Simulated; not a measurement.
**NbLi32H30 (charge +1): geometry relaxation (part 1 of 3)**

- system: NbLi32H30 (defect cell, 63 atoms in the cell, total charge +1)
- method: DFT, PBEsol, PAW, plane waves

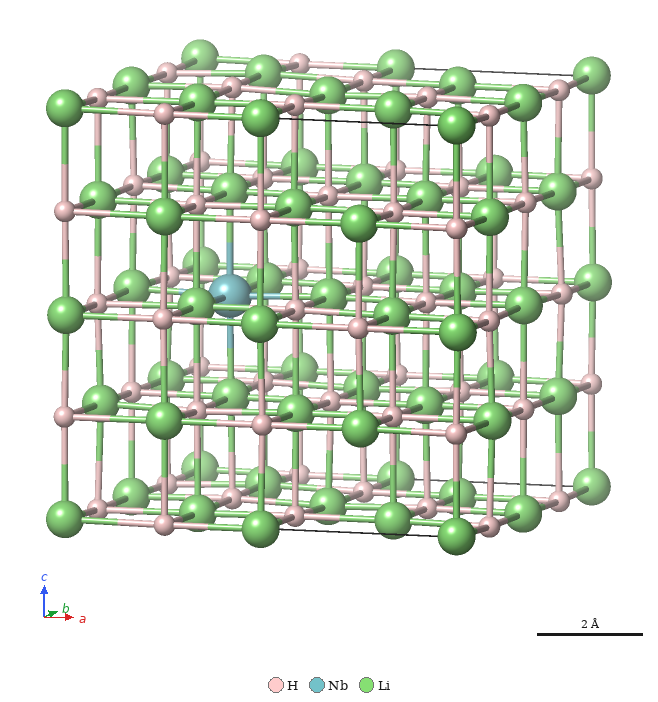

**Figure 1.** The structure as given in the input (ball-and-stick view of the cell of the calculation, seen slightly off an axis).

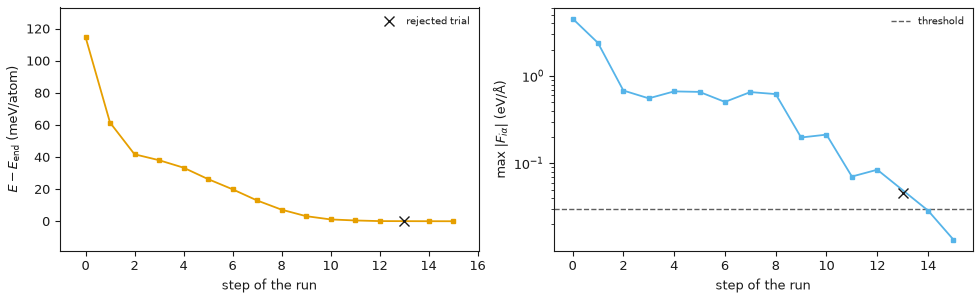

**Figure 2.** Progress of the relaxation, step by step (the first geometry is step 0 here and step 1 in the log).

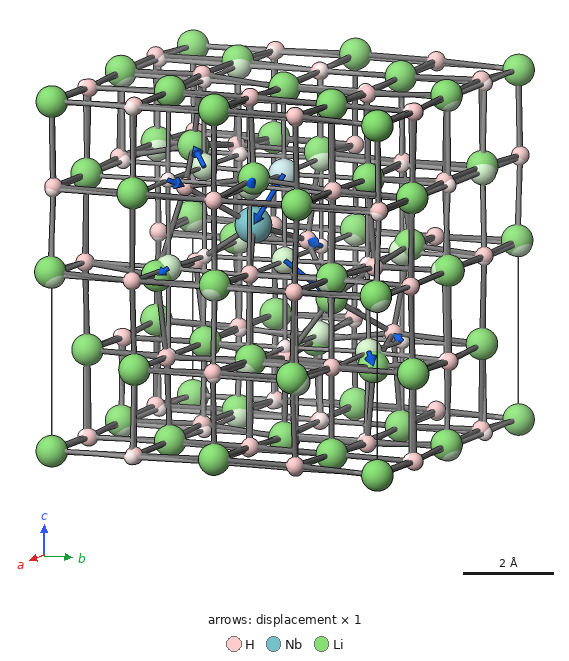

**Figure 3.** Start (faint) and end (solid) with the displacements as blue arrows, at true length (ball-and-stick view of the cell of the calculation (origin shifted), seen slightly off an axis). The energy falls by 115 meV per atom in 15 geometry steps. The largest force component goes from 4.6 to 0.013 eV/Å. The line search rejected the trial step at point 13 (counted from 0) and went back. The atom that moves furthest is Li50 (1.38 Å). Largest moves by element: Li 1.38 Å, Nb 1.33 Å, H 0.55 Å. The lattice vectors keep their values. Distances before and after: H9–Li50 3.466 → 1.848 Å, H23–Li50 1.972 → 3.206 Å, Nb31–Li51 2.028 → 3.190 Å, H23–Nb31 2.788 → 1.882 Å. New bonds form: H12–Nb31 (2.81 → 2.01 Å), H17–Nb31 (2.80 → 2.02 Å), H21–Nb31 (2.84 → 1.97 Å), H23–Nb31 (2.79 → 1.88 Å). Among the angles that change: Li35–H17–Li50 90.0° → 136.6°, H3–Li50–H25 91.1° → 133.2°, Li50–H17–Li56 88.3° → 128.9°. (Atoms are counted from 1 in the order of the input.)

The input that produced these results follows, with the program's output.

Input:
```yaml
crystal:
  lattice:
    - [7.959938, 0.000000, 0.000000]
    - [0.000000, 7.959938, 0.000000]
    - [0.000000, 0.000000, 7.959938]
  atoms:
    - { symbol: H, position: [0.254280, 0.998213, 0.998813] }
    - { symbol: H, position: [0.249387, 0.003240, 0.499049] }
    - { symbol: H, position: [0.253433, 0.502480, 0.002005] }
    - { symbol: H, position: [0.748070, 0.002737, 0.497635] }
    - { symbol: H, position: [0.753039, 0.498895, 0.999440] }
    - { symbol: H, position: [0.749533, 0.500451, 0.499974] }
    - { symbol: H, position: [0.996228, 0.251437, 0.994596] }
    - { symbol: H, position: [0.995436, 0.251730, 0.495305] }
    - { symbol: H, position: [0.001395, 0.752572, 0.996055] }
    - { symbol: H, position: [0.007992, 0.753641, 0.500842] }
    - { symbol: H, position: [0.500126, 0.251467, 0.000061] }
    - { symbol: H, position: [0.501853, 0.250700, 0.502074] }
    - { symbol: H, position: [0.502382, 0.754253, 0.997779] }
    - { symbol: H, position: [0.502598, 0.750760, 0.498301] }
    - { symbol: H, position: [0.997153, 0.003031, 0.250685] }
    - { symbol: H, position: [0.997536, 0.005437, 0.750411] }
    - { symbol: H, position: [0.996778, 0.502223, 0.250137] }
    - { symbol: H, position: [0.001670, 0.503812, 0.753395] }
    - { symbol: H, position: [0.503312, 0.000912, 0.252405] }
    - { symbol: H, position: [0.500921, 0.996026, 0.751065] }
    - { symbol: H, position: [0.505797, 0.500612, 0.248359] }
    - { symbol: H, position: [0.500522, 0.497376, 0.748606] }
    - { symbol: H, position: [0.249508, 0.253163, 0.244142] }
    - { symbol: H, position: [0.248196, 0.251890, 0.746335] }
    - { symbol: H, position: [0.248088, 0.752498, 0.255660] }
    - { symbol: H, position: [0.247777, 0.747241, 0.750987] }
    - { symbol: H, position: [0.751133, 0.248110, 0.252658] }
    - { symbol: H, position: [0.753423, 0.248744, 0.749128] }
    - { symbol: H, position: [0.751295, 0.749576, 0.253228] }
    - { symbol: H, position: [0.747854, 0.749577, 0.750095] }
    - { symbol: Nb, position: [0.248931, 0.496877, 0.495653], spin: 0.154 }
    - { symbol: Li, position: [0.999151, 0.000773, 0.001836], spin: 0.154 }
    - { symbol: Li, position: [0.002037, 0.001010, 0.498614] }
    - { symbol: Li, position: [0.997649, 0.497505, 0.996662] }
    - { symbol: Li, position: [0.997685, 0.502520, 0.503060], spin: 0.154 }
    - { symbol: Li, position: [0.499927, 0.997244, 0.999128], spin: 0.154 }
    - { symbol: Li, position: [0.497618, 0.999231, 0.498140] }
    - { symbol: Li, position: [0.500038, 0.496935, 0.994145] }
    - { symbol: Li, position: [0.501146, 0.502155, 0.502936], spin: 0.154 }
    - { symbol: Li, position: [0.252075, 0.250646, 0.996482] }
    - { symbol: Li, position: [0.248407, 0.251643, 0.500102], spin: 0.154 }
    - { symbol: Li, position: [0.246075, 0.756308, 0.004976] }
    - { symbol: Li, position: [0.250392, 0.754619, 0.500572], spin: 0.154 }
    - { symbol: Li, position: [0.750381, 0.254272, 0.999226], spin: 0.154 }
    - { symbol: Li, position: [0.748635, 0.249421, 0.497890] }
    - { symbol: Li, position: [0.743826, 0.750601, 0.997203], spin: 0.154 }
    - { symbol: Li, position: [0.744572, 0.750263, 0.497282] }
    - { symbol: Li, position: [0.256446, 0.992523, 0.252933] }
    - { symbol: Li, position: [0.253269, 0.002639, 0.749042] }
    - { symbol: Li, position: [0.250633, 0.500858, 0.249263], spin: 0.154 }
    - { symbol: Li, position: [0.249638, 0.495806, 0.750392], spin: 0.154 }
    - { symbol: Li, position: [0.753424, 0.002741, 0.253776], spin: 0.154 }
    - { symbol: Li, position: [0.751226, 0.998964, 0.752817], spin: 0.154 }
    - { symbol: Li, position: [0.747887, 0.498741, 0.250300] }
    - { symbol: Li, position: [0.747483, 0.497726, 0.751623] }
    - { symbol: Li, position: [0.002626, 0.255681, 0.252285] }
    - { symbol: Li, position: [0.998771, 0.248419, 0.748971] }
    - { symbol: Li, position: [0.999376, 0.751894, 0.251794] }
    - { symbol: Li, position: [0.998111, 0.751155, 0.749996] }
    - { symbol: Li, position: [0.502038, 0.251971, 0.250986] }
    - { symbol: Li, position: [0.497993, 0.250267, 0.751212] }
    - { symbol: Li, position: [0.500536, 0.746432, 0.249945] }
    - { symbol: Li, position: [0.505414, 0.751583, 0.752057] }
  symmetry: { detect: false }
kpoints:
  mp_grid: { grid: [1, 1, 1], shift: [0.25, 0.25, 0.25] }
hamiltonian:
  xc: pbesol
total_charge: 1
magnetization:
  spin_polarized: true
scf:
  occupations: { method: fermi_dirac, width: 0.01 }
relax:
  f_tol: 0.03
  max_steps: 80
  escape_saddle: false
  adjacent_minimum: "off"
output:
  forces: true
  eigenvalues: true
  populations: true
  charged_corrections: { epsilon: 12.9 }
```

Command:
```bash
dft run in.yaml --threads 12 --pin off --max-ram 22800MiB --runs-dir r --events-out ev --progress --plain
```

Output:
```
Pseudopotentials: kind: paw
Functional definition: PBEsol
  exchange = pbesol_x
  correlation = pbesol_c
Crystal: 63 atoms, lattice volume = 504.347 Å³
Basis set: ecut = 420 eV, 9795 PW (Γ), exchange–correlation on 108×108×108 points (8 copies of the dense FFT grid, shifted against one another)
Bands: 134, of which v1, the nominal top of the filled ones, is band 69 counted from 1 (68 counted from 0)
Symmetry: 1 space group operations
k-points: 1
Non-local potential: H, projectors of the file, l = 0: 2, l = 1: 1
Non-local potential: Nb, projectors of the file, l = 0: 3, l = 1: 2, l = 2: 2, l = 3: 1
Non-local potential: Li, projectors of the file, l = 0: 3, l = 1: 2, l = 2: 1
PAW form: soft (Blöchl's): semilocal exchange-correlation on the pseudo side does not see the compensation charge
PAW frozen core: Nb, regenerated for the run's functional, and the local potential with it (the file was generated under x = pbe(κ = 0.804, μ = 0.2195149727645171), c = pbe(β = 0.06672455060314922))
PAW one-centre angular grid: H, 110 points (default); XC on 64 Gauss nodes
PAW one-centre angular grid: Nb, 590 points (default); XC on 64 Gauss nodes
PAW one-centre angular grid: Li, 110 points (default); XC on 64 Gauss nodes
Initial density: superposition of atomic densities (chi_scale 0.1, normalization cell, long waves kept (reshape's long-wave potential 0.10 eV rms))
Starting moments: Σ|m| = 2.002 μB on 13 of 63 sites
Initial wavefunctions: pseudopotential atomic-orbital guess
Functional: x = pbesol(κ = 0.804, μ = 0.12345679012345678), c = pbesol(β = 0.046)
SCF iter   1: F=—  HF=-11477.557984 eV  |F-HF|=—  |Δ(HF+E_count)|=         —  Δρ=2.76e-2 (↑2.76e-2 ↓2.75e-2)  dr2=1.39e1  dr2_m=6.42e-1  M=1.966 μB ∫|m|=2.942 μB  β_m=0.30  ethr=3.10e-3  ⟨swp⟩=5.0  Hψ=1048  notcnv=0  defer=90
Mixer restart at iter 1: flushing history
preconditioner: auto → Resta (q_TF=auto, 2.198 Å⁻¹)  ε∞=2.7  [insulator: Δε(μ)=0.081 eV  Ē_g=10.266 eV  σ=0.010 eV  W_gap=0.97  n_scr=80 (ndim 8)  ℏωp=13.4 eV  f_vac=0.000  D(μ)=3.32/eV (n_scr^D=6)  ε∞_Penn≈2.7]
spin=Collinear: Resta preconditioning applied to the charge; magnetization (m = ρ↑ − ρ↓) channel mixes plain (no charge-response kernel on spin).
SCF iter   2: F=—  HF=-11475.203228 eV  |F-HF|=—  |Δ(HF+E_count)|=    2.35e0  Δρ=1.89e-2 (↑1.85e-2 ↓1.89e-2)  dr2=5.74e0  dr2_m=3.42e-1  M=2.000 μB ∫|m|=3.107 μB  β_m=0.58  ethr=3.10e-3  ⟨swp⟩=2.0  Hψ=316  notcnv=0  defer=99
SCF iter   3: F=—  HF=-11474.090691 eV  |F-HF|=—  |Δ(HF+E_count)|=    1.11e0  Δρ=3.59e-3 (↑3.59e-3 ↓3.38e-3)  dr2=2.45e-1  dr2_m=2.20e-2  M=2.000 μB ∫|m|=3.380 μB  β_m=0.63  ethr=3.10e-3  ⟨swp⟩=2.0  Hψ=347  notcnv=0  defer=117
SCF iter   4: F=—  HF=-11478.114611 eV  |F-HF|=—  |Δ(HF+E_count)|=         —  Δρ=2.69e-2 (↑2.66e-2 ↓2.69e-2)  dr2=5.58e-2  dr2_m=3.30e0  M=6.000 μB ∫|m|=6.015 μB  β_m=1.00  ethr=1.78e-4  ⟨swp⟩=2.5  Hψ=432  notcnv=0  defer=119
Mixer restart at iter 4: flushing history
SCF iter   5: F=—  HF=-11475.794281 eV  |F-HF|=—  |Δ(HF+E_count)|=    2.32e0  Δρ=3.63e-3 (↑3.63e-3 ↓1.37e-3)  dr2=3.22e-1  dr2_m=2.27e-2  M=6.000 μB ∫|m|=6.072 μB  β_m=0.63  ethr=3.62e-5  ⟨swp⟩=4.0  Hψ=583  notcnv=0  defer=119
SCF iter   6: F=—  HF=-11475.803119 eV  |F-HF|=—  |Δ(HF+E_count)|=   8.84e-3  Δρ=2.07e-3 (↑2.07e-3 ↓8.34e-4)  dr2=1.63e-1  dr2_m=5.77e-3  M=6.000 μB ∫|m|=6.074 μB  β_m=0.52  ethr=3.62e-5  ⟨swp⟩=3.5  Hψ=427  notcnv=0  defer=114
SCF iter   7: F=—  HF=-11475.781548 eV  |F-HF|=—  |Δ(HF+E_count)|=   2.16e-2  Δρ=7.84e-4 (↑7.84e-4 ↓5.17e-4)  dr2=1.50e-3  dr2_m=1.73e-3  M=6.000 μB ∫|m|=6.078 μB  β_m=0.76  ethr=3.62e-5  ⟨swp⟩=2.0  Hψ=290  notcnv=0  defer=114
SCF iter   8: F=—  HF=-11475.783898 eV  |F-HF|=—  |Δ(HF+E_count)|=   2.35e-3  Δρ=2.21e-4 (↑2.21e-4 ↓4.32e-5)  dr2=1.86e-3  dr2_m=5.81e-5  M=6.000 μB ∫|m|=6.085 μB  β_m=0.70  ethr=1.09e-6  ⟨swp⟩=2.0  Hψ=443  notcnv=0  defer=114
SCF iter   9: F=—  HF=-11475.783714 eV  |F-HF|=—  |Δ(HF+E_count)|=   1.84e-4  Δρ=6.43e-5 (↑6.43e-5 ↓2.11e-5)  dr2=1.16e-4  dr2_m=5.30e-6  M=6.000 μB ∫|m|=6.086 μB  β_m=0.85  ethr=1.09e-6  ⟨swp⟩=1.0  Hψ=268  notcnv=0  defer=114
SCF iter  10: F=—  HF=-11475.783707 eV  |F-HF|=—  |Δ(HF+E_count)|=   7.36e-6  Δρ=8.35e-6 (↑8.35e-6 ↓4.51e-6)  dr2=1.62e-6  dr2_m=1.31e-7  M=6.000 μB ∫|m|=6.086 μB  β_m=0.87  ethr=8.43e-8  ⟨swp⟩=1.5  Hψ=269  notcnv=0  defer=114
SCF iter  11: F=-11475.783707 eV  HF=-11475.783707 eV  |F-HF|=8.37e-7  |Δ(HF+E_count)|=   4.81e-7  Δρ=5.53e-6 (↑5.53e-6 ↓1.47e-6)  dr2=1.09e-6  dr2_m=4.06e-8  M=6.000 μB ∫|m|=6.086 μB  ethr=1.17e-9  ⟨swp⟩=13.5  Hψ=1856  notcnv=0
SCF 1 converged in 11 iterations: F = -11475.783707 eV  dr2 = 1.09e-6
  greatest PAW one-centre occupation: 1.000 electrons in one spin orbital (limit 2), on the Li atom at site 40 (counted from 0), in its partial waves of l = 0
relax step   1: F+E_penalty+E_count = -11475.78370661 eV  Δ(F+E_penalty+E_count) = +0.000e0 eV  max|allowed force component| = 4.551e0 eV/Å  Δτ_max = 0.0000 Å  (11 SCF iters, dr2 threshold 2.25e-5 eV, accepted)
Initial density: handed on by an earlier stage of this run
Starting moments: Σ|m| = 2.002 μB on 13 of 63 sites; this step starts from the density that it was given
Initial wavefunctions: those handed on with the density
iter 1 solved again at ethr=5.75e-4 eV; its pass at ethr=3.10e-3 eV (dr2=7.94e-1 eV) is discarded
SCF iter   1: F=—  HF=-11478.936587 eV  |F-HF|=—  |Δ(HF+E_count)|=         —  Δρ=7.30e-3 (↑7.30e-3 ↓6.13e-3)  dr2=7.90e-1  dr2_m=1.37e-1  M=6.000 μB ∫|m|=6.109 μB  β_m=0.30  ethr=5.75e-4  ⟨swp⟩=1.0  Hψ=893  notcnv=0  defer=109
preconditioner: auto → Resta (q_TF=auto, 2.198 Å⁻¹)  ε∞=2.8  [insulator: Δε(μ)=0.444 eV  Ē_g=10.019 eV  σ=0.010 eV  W_gap=1.00  n_scr=80 (ndim 8)  ℏωp=13.4 eV  f_vac=0.000  D(μ)=0.00/eV (n_scr^D=0)  ε∞_Penn≈2.8]
spin=Collinear: Resta preconditioning applied to the charge; magnetization (m = ρ↑ − ρ↓) channel mixes plain (no charge-response kernel on spin).
SCF iter   2: F=—  HF=-11479.046782 eV  |F-HF|=—  |Δ(HF+E_count)|=   1.10e-1  Δρ=4.80e-3 (↑4.80e-3 ↓4.38e-3)  dr2=3.21e-1  dr2_m=6.69e-2  M=6.000 μB ∫|m|=6.111 μB  β_m=0.56  ethr=5.72e-4  ⟨swp⟩=2.0  Hψ=282  notcnv=0  defer=110
SCF iter   3: F=—  HF=-11479.142410 eV  |F-HF|=—  |Δ(HF+E_count)|=   9.56e-2  Δρ=9.36e-4 (↑9.36e-4 ↓8.35e-4)  dr2=1.05e-2  dr2_m=2.46e-3  M=6.000 μB ∫|m|=6.120 μB  β_m=0.62  ethr=2.33e-4  ⟨swp⟩=2.0  Hψ=383  notcnv=0  defer=118
SCF iter   4: F=—  HF=-11479.143766 eV  |F-HF|=—  |Δ(HF+E_count)|=   1.36e-3  Δρ=4.02e-4 (↑4.02e-4 ↓2.56e-4)  dr2=2.84e-3  dr2_m=2.81e-4  M=6.000 μB ∫|m|=6.125 μB  β_m=0.64  ethr=7.62e-6  ⟨swp⟩=2.0  Hψ=351  notcnv=0  defer=118
SCF iter   5: F=—  HF=-11479.143888 eV  |F-HF|=—  |Δ(HF+E_count)|=   1.23e-4  Δρ=6.84e-5 (↑6.84e-5 ↓6.27e-5)  dr2=6.28e-5  dr2_m=5.44e-6  M=6.000 μB ∫|m|=6.128 μB  β_m=0.80  ethr=2.06e-6  ⟨swp⟩=2.0  Hψ=314  notcnv=0  defer=118
SCF iter   6: F=-11479.143978 eV  HF=-11479.143977 eV  |F-HF|=1.40e-6  |Δ(HF+E_count)|=   8.85e-5  Δρ=2.14e-5 (↑2.14e-5 ↓1.24e-5)  dr2=6.20e-6  dr2_m=7.73e-7  M=6.000 μB ∫|m|=6.129 μB  ethr=4.55e-8  ⟨swp⟩=10.0  Hψ=1654  notcnv=0
```
